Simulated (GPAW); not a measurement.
# Polarising 1T-ZrSe2 monolayer with a field along the normal

The dipole of the cell at several fields, atoms fixed. What does the strongest field give, and what length does the slope stand for?

Set-up. GPAW 26.7.0, plane waves (400 eV), PAW setups, PBE, 9×9 mesh, a dipole layer in the vacuum; geometry relaxed without an applied field with GPAW. The cell's area is 12.48 Å², and e/ε0 = 180.95 V Å.

The runs, one held back:

```tsv
field (V/Å)	dipole (e Å)
−0.2	−0.0721
−0.1	−0.0360
−0.05	−0.0180
0.05	0.0180
0.1	0.0360
0.2	0.0721
0.3	?
```

To predict: What is the dipole at 0.3 V/Å?

**Working.** A line through the 6 points has the slope α = 0.360 e Å per V/Å and the intercept p₀ = 0.0000 e Å (r.m.s. residual 2.8e−05). At 0.3 V/Å it gives p = 0.0000 + 0.360 × 0.3 = 0.1081 e Å; the run gives 0.1081 e Å, so the response stays linear to 0.0 % of the induced part. Dividing by ε0 and the area: α/(ε0 A) = 0.360 × 180.95 / 12.48 = 5.23 Å, against 3.16 Å between the outer nuclei.

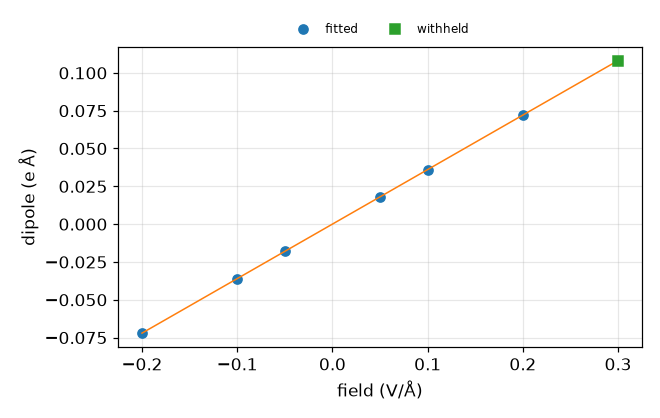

The line and the withheld run.

**Limits.** This is the electronic response alone; ions that move would add to it in polar layers. No run was spin-polarised, so magnetic states weren't tested.

Measured cost of this study's runs, whether or not they are used above (GPAW, PBE, ZrSe2, 3 atoms, k-mesh 9×9), all on 1 thread of Arm Neoverse V2, shared host:

| run | cutoff | runs | wall time |
| --- | --- | --- | --- |
| relaxation | 600 eV | 1 | 4.4 min |
| whole script | 400 eV | 8 | 19 to 63 s each |

[Logs are printed without paths, hosts, clocks, repeated set-up lines and the standing remarks that a program may print on its own settings, such as how far it seeks lower states.]
